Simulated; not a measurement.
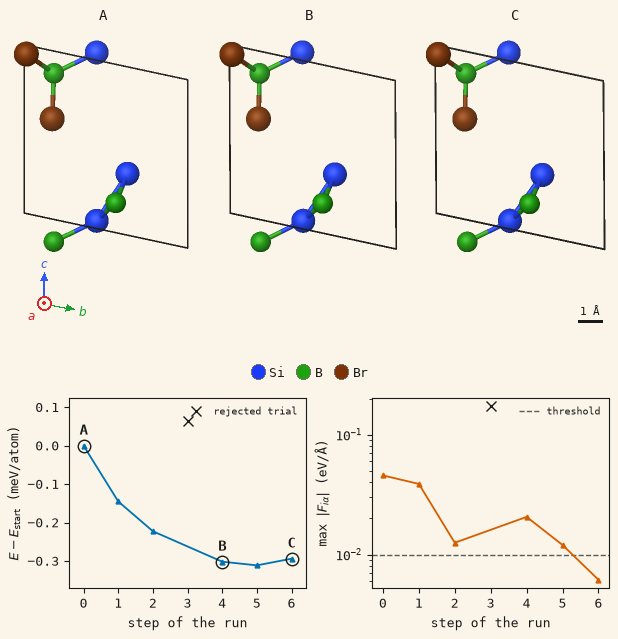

Frames of a relaxation of a crystal of SiBBr (a generated structure, set up in P1), marked on the history of the run. A ball-and-stick model of the cell of the calculation, seen along the a axis.

Computed with DFT PBE, scalar-relativistic, plane waves, PAW. (plane-wave cutoff 420 eV; k-point mesh 12 × 6 × 6; occupations gaussian; smearing width 0.01 eV; no spin polarisation; cell and atoms relaxed; force threshold 0.01 eV/Å; at most 80 steps)

### What happens along the run?

The run was cut off at its time limit before the program reported convergence, but its last step already meets the force threshold: the largest component is 0.0061 eV/Å against 0.01 eV/Å. The pressure is within 0.01 GPa of its target. The energy falls by 0.3 meV per atom in 5 accepted moves (6 points after the start). Largest force component: 0.046 eV/Å at the start, 0.0061 eV/Å at the end. Pressure: −0.07 GPa at the start and −0.01 GPa at the end. The line search rejected the trial step at point 3 of the run, counted from 0. The largest move relative to the cell is that of a Si atom, 0.047 Å along [0 −3 1]. Largest moves by element: Si 0.047 Å, Br 0.045 Å, B 0.033 Å. Cell: a 3.257 → 3.252 Å (−0.2 %), b 7.101 → 7.316 Å (+3.0 %), c 7.284 → 7.291 Å (+0.1 %), α 101.6° → 102.0°, β 100.8° → 101.3°, γ 91.4° → 91.1°. Volume +2.7 %. Some distances before and after: B–Si 2.108 → 2.104 Å. Bond angles that change, for instance: Si–Si–B 149.0° → 151.3°. The space group stays P1 (No. 1). The run took 6.2 min on 1 thread of Intel(R) Xeon(R) Platinum 8375C CPU @ 2.90GHz (Ice Lake), on a shared host, peak memory 0.91 GiB. From step 0 to 4: a Si atom moves most (0.03 Å), volume +1.3 %, energy −0.3 meV per atom. From step 4 to 6: a Br atom moves most (0.03 Å), volume +1.3 %, energy +0.0 meV per atom.
